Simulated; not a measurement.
# Run report: C₂H₉GeN (charge +1), single-point calculation

The run: single-point calculation of C₂H₉GeN, charge +1, multiplicity 3. Method and program: UKS wB97/x2c-TZVPPall.

The geometry comes from this level: PBE0-D4/def2-TZVP.

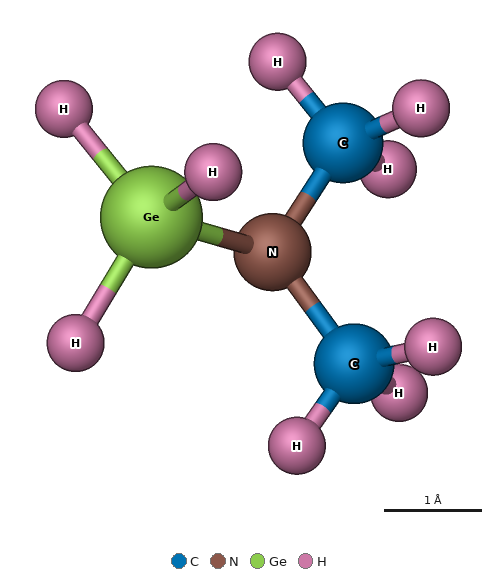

**Figure 1.** The input geometry (ball-and-stick view, seen at a tilt). Sticks mark near contacts. Bond lengths as drawn: C–H 1.09 to 1.10 Å, C–N 1.44 Å, Ge–H 1.54 to 1.55 Å and Ge–N 1.84 Å.

### What the run reported

| quantity | value |
| --- | --- |
| outcome | refused by the program |
| hardware | 4 threads of Arm Neoverse V1, 23 GiB of memory available, shared host |

### Diagnosis

This input holds a deliberate fault: the charge and multiplicity don't fit the number of electrons. The program refused the input: “a molecule whose nuclei and cores have a total charge of 60 cannot have a net charge of 1 together with 2 unpaired electrons”

### Input file
```yaml
crystal:
  periodic: [false, false, false]
  atoms:
    - {symbol: C, position_ang: [-0.365172, 1.125600, -0.872481]}
    - {symbol: N, position_ang: [-0.269482, 0.183182, 0.216460]}
    - {symbol: C, position_ang: [0.799610, 0.502401, 1.132019]}
    - {symbol: Ge, position_ang: [-0.494917, -1.593566, -0.205027]}
    - {symbol: H, position_ang: [0.541521, 1.168256, -1.500051]}
    - {symbol: H, position_ang: [-0.534936, 2.135124, -0.478453]}
    - {symbol: H, position_ang: [-1.210776, 0.879349, -1.519475]}
    - {symbol: H, position_ang: [0.644830, 1.503932, 1.551773]}
    - {symbol: H, position_ang: [1.798653, 0.495620, 0.663381]}
    - {symbol: H, position_ang: [0.814312, -0.204125, 1.965618]}
    - {symbol: H, position_ang: [-1.803408, -1.704094, -1.002608]}
    - {symbol: H, position_ang: [-0.568164, -2.364779, 1.121758]}
    - {symbol: H, position_ang: [0.668429, -2.161700, -1.058212]}
basis:
  gaussian: {orbitals: x2c-TZVPPall}
total_charge: 1
magnetization: {spin_polarized: true, initial_magnetization: 2}
hamiltonian: {xc: {name: wB97}}
output: {forces: true}
```

Launched with:
```bash
dft run in.yaml --threads 4 --pin off --events-out ev --progress --plain --max-ram 10444MiB
```

### Output
```
Error: a molecule whose nuclei and cores have a total charge of 60 cannot have a net charge of 1 together with 2 unpaired electrons
```

Time and hardware: the run behind this (13 atoms in its input) lasted 0.05 s of wall time on 4 threads of Arm Neoverse V1. The machine was shared, so the time is rough. The program was a development build.
